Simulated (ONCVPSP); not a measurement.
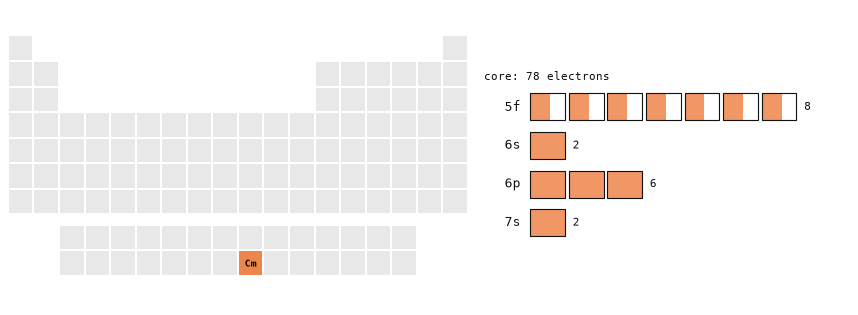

**Figure 1.** Left, the place of curium in the periodic table; right, the valence shells of the reference configuration: a box for each of the 2l + 1 orbitals, shaded by the share of the shell that is filled, with the electron count at the right.

# Cm: pseudopotential generation

Curium (Cm, Z = 96), core [Xe] 4f14 5d10, reference valence 5f8 6s2 6p6 7s2, valence charge 18. Level asked for: ONCV potential, LDA (Perdew-Zunger), scalar-relativistic, made with ONCVPSP 4.0.1.

## The input
```
# ATOM AND REFERENCE CONFIGURATION
# atsym  z   nc   nv     iexc    psfile
  Cm 96.00   13    4        3      upf
#
#   n    l    f
    1    0    2.00
    2    0    2.00
    2    1    6.00
    3    0    2.00
    3    1    6.00
    3    2   10.00
    4    0    2.00
    4    1    6.00
    4    2   10.00
    4    3   14.00
    5    0    2.00
    5    1    6.00
    5    2   10.00
    5    3    8.00
    6    0    2.00
    6    1    6.00
    7    0    2.00
#
# PSEUDOPOTENTIAL AND OPTIMIZATION
# lmax
    3
#
#   l,   rc,      ep,       ncon, nbas, qcut
    0    2.00    0.00    4    8    6.90
    1    1.90    0.00    5    9    4.80
    2    1.75    0.07    5    9    5.10
    3    1.25    0.00    4    9   15.40
#
# LOCAL POTENTIAL
# lloc, lpopt,  rc(5),   dvloc0
    4    1    1.00    6.00
#
# VANDERBILT-KLEINMAN-BYLANDER PROJECTORs
# l, nproj, debl
    0    2    2.30
    1    2    2.10
    2    2    2.30
    3    2    2.10
#
# MODEL CORE CHARGE
# icmod, fcfact, rcfact
    1    0.55    0.00
#
# LOG DERIVATIVE ANALYSIS
# epsh1, epsh2, depsh
   -3.00    5.00    0.02
#
# OUTPUT GRID
# rlmax, drl
    6.00    0.01
#
# TEST CONFIGURATIONS
# ncnf
    4
# nvcnf
#   n    l    f
    5
    5    3    7.00
    6    0    2.00
    6    1    6.00
    7    0    2.00
    6    2    1.00
#
    5
    5    3    7.00
    6    0    2.00
    6    1    6.00
    7    0    1.00
    6    2    1.00
#
    5
    5    3    7.00
    6    0    2.00
    6    1    6.00
    7    0    0.00
    6    2    1.00
#
    5
    5    3    7.00
    6    0    2.00
    6    1    6.00
    7    0    1.50
    6    2    1.00
#
```

Run as:
```bash
oncvpsp.x < Cm.dat > Cm.out
```

## The program's output (extracts)
```
ONCVPSP  (Optimized Norm-Conservinng Vanderbilt PSeudopotential)
scalar-relativistic version 4.0.1

#   n    l    f        energy (Ha)
    1    0    2.00    -4.7364990E+03
    2    0    2.00    -9.0030750E+02
    2    1    6.00    -7.3555177E+02
    3    0    2.00    -2.3036342E+02
    3    1    6.00    -1.8514166E+02
    3    2   10.00    -1.4865209E+02
    4    0    2.00    -6.0090743E+01
    4    1    6.00    -4.5357638E+01
    4    2   10.00    -3.1493062E+01
    4    3   14.00    -1.7109807E+01
    5    0    2.00    -1.3578053E+01
    5    1    6.00    -8.9125518E+00
    5    2   10.00    -4.2748289E+00
    5    3    8.00    -1.1834130E-01
    6    0    2.00    -1.9435704E+00
    6    1    6.00    -8.6316117E-01
    7    0    2.00    -1.5092119E-01

Reference configufation results
  iterations    33
  all-electron total energy (Ha)   -3.12105144D+04

Begin loop to  construct optimized pseudo wave functions
and semi-local pseudopoentials for all angular momenta

Calculating optimized projector #   1

 for l=   0

    Fraction of norm inside rc  0.921528
    Optimizing pswf for qcut=   6.89 a_B^-1,  ecut=  23.74 Ha
    Residual kinetic energy error=  2.48D-07 Ha

    Energy error per electron        Cutoff
         Ha          eV             Ha
         0.01000     0.27211       12.45
         0.00100     0.02721       15.80
         0.00010     0.00272       18.51
         0.00001     0.00027       20.70

Calculating optimized projector #   2

 for l=   0

    Fraction of norm inside rc  0.047157
    Optimizing pswf for qcut=   6.89 a_B^-1,  ecut=  23.74 Ha
    Residual kinetic energy error=  1.79D-07 Ha

    Energy error per electron        Cutoff
         Ha          eV             Ha
         0.01000     0.27211        9.62
         0.00100     0.02721       13.98
         0.00010     0.00272       17.40
         0.00001     0.00027       20.01

   Wellstate for l =  1  n =  8
     eigenvalue =   1.2368
     asymptotic potential =   1.7368
     half-point radius =  4.6308

Calculating optimized projector #   1

 for l=   1

    Fraction of norm inside rc  0.668974
    Optimizing pswf for qcut=   4.80 a_B^-1,  ecut=  11.54 Ha
    Residual kinetic energy error=  4.26D-03 Ha

    Energy error per electron        Cutoff
         Ha          eV             Ha
         0.01000     0.27211        9.50
         0.00100     0.02721       35.44
         0.00010     0.00272       68.24
         0.00001     0.00027       76.94

Calculating optimized projector #   2

 for l=   1

    Fraction of norm inside rc  0.075349
    Optimizing pswf for qcut=   4.80 a_B^-1,  ecut=  11.54 Ha
    Residual kinetic energy error=  3.14D-03 Ha

    Energy error per electron        Cutoff
         Ha          eV             Ha
         0.01000     0.27211        8.60
         0.00100     0.02721       14.50
         0.00010     0.00272       39.59
         0.00001     0.00027       67.04

WARNING wellstate: moderately localized bound state found for n= 6 l=  2
WARNING scattering state with energy  0.05000000
WARNING will be used for the first projector

   Wellstate for l =  2  n =  6
     eigenvalue =   0.0500
     asymptotic potential =   0.5500
     half-point radius =  4.0280

   Wellstate for l =  2  n =  8
     eigenvalue =   2.3500
     asymptotic potential =   2.8500
     half-point radius =  4.0703

Calculating optimized projector #   1

 for l=   2

    Fraction of norm inside rc  0.182228
    Optimizing pswf for qcut=   5.10 a_B^-1,  ecut=  12.99 Ha
    Residual kinetic energy error=  2.68D-03 Ha
 ERROR pspot:  first pseudo wave function has node,          program will stop
 ERROR pspot: try changing psp parameters for this l
```

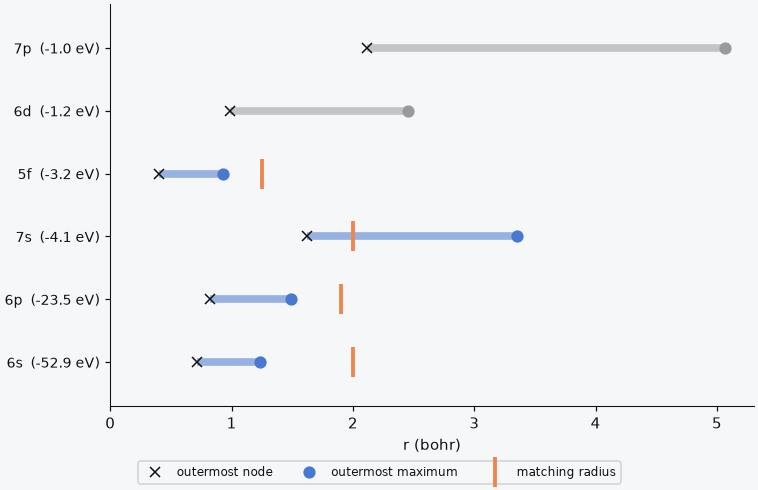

**Figure 2.** Outer shells of the all-electron reference atom: each bar runs from the outermost node (or the nucleus) to the outermost maximum of u(r); the tick is the radius chosen for the pseudo-wave. Shells without a tick have no pseudo-wave of their own. Levels, nodes and maxima are from ld1.x, scalar-relativistic.

- Radii against the shells: 6s: 2.00 bohr, outside the maximum; 6p: 1.90 bohr, outside the maximum; 7s: 2.00 bohr, between node and maximum; 5f: 1.25 bohr, outside the maximum.

## What the run reported

```
 quantity                      value
  outcome        ended with an error
 hardware  1 CPU thread, shared host
wall time                      1.6 s
```

## What went wrong

The generator stopped with the message “ERROR pspot: first pseudo wave function has node, program will stop”. In words: the optimised pseudo-wave of the first projector has a node, so the radial equation cannot be inverted for a potential. It was at work on the d channel when it stopped.
